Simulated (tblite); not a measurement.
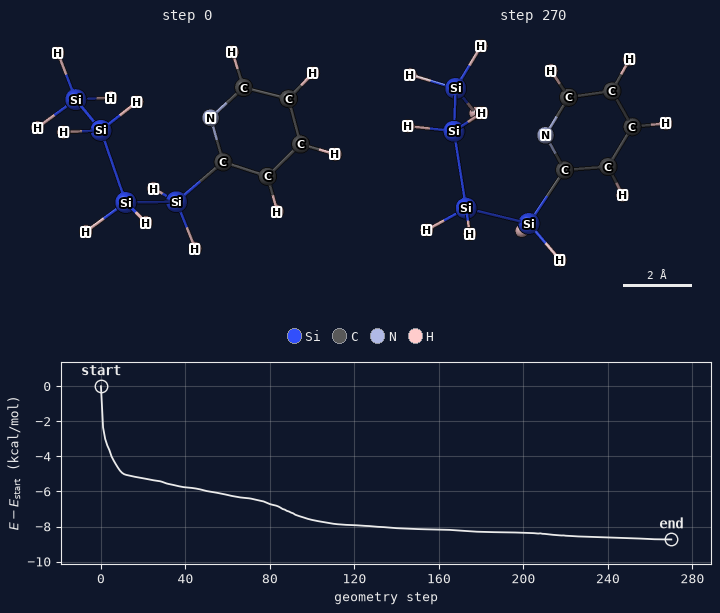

First and last geometry of a relaxation of C5H13NSi4, with the history of the run. A ball-and-stick model, seen face on.

All numbers below come from GFN2-xTB geometry optimisation, gas phase in tblite 0.8.0. 

### Read the history and describe the run.

It converged. The energy falls by 8.74 kcal/mol in 270 geometry steps. The largest move after the best rigid fit is that of an H atom, 2.27 Å. Largest moves by element: H 2.27 Å, Si 1.03 Å, C 0.98 Å, N 0.95 Å. Some distances before and after: C–Si 1.862 → 1.899 Å, C–N 1.356 → 1.322 Å, Si–Si 2.290 → 2.323 Å, H–Si 1.501 → 1.469 Å. Bond angles that change, for instance: Si–Si–H 108.9° → 119.9°, Si–Si–H 110.3° → 117.6°, C–Si–H 112.0° → 105.1°. Among other motions, torsion angles change about C–Si by about 55°, Si–Si by about 50°, Si–Si by about 35°. The run took 4 s on 1 thread of Arm Neoverse V1, on a shared host.

```tsv
step	E − E(0), kcal/mol
0	0.00
1	-2.35
2	-3.00
3	-3.37
4	-3.64
5	-4.00
6	-4.23
7	-4.44
8	-4.63
9	-4.81
10	-4.94
24	-5.34
37	-5.70
51	-5.99
65	-6.32
78	-6.62
92	-7.33
106	-7.76
119	-7.91
133	-8.02
147	-8.13
161	-8.17
174	-8.26
188	-8.32
202	-8.36
215	-8.48
229	-8.58
243	-8.63
256	-8.69
270	-8.74
```
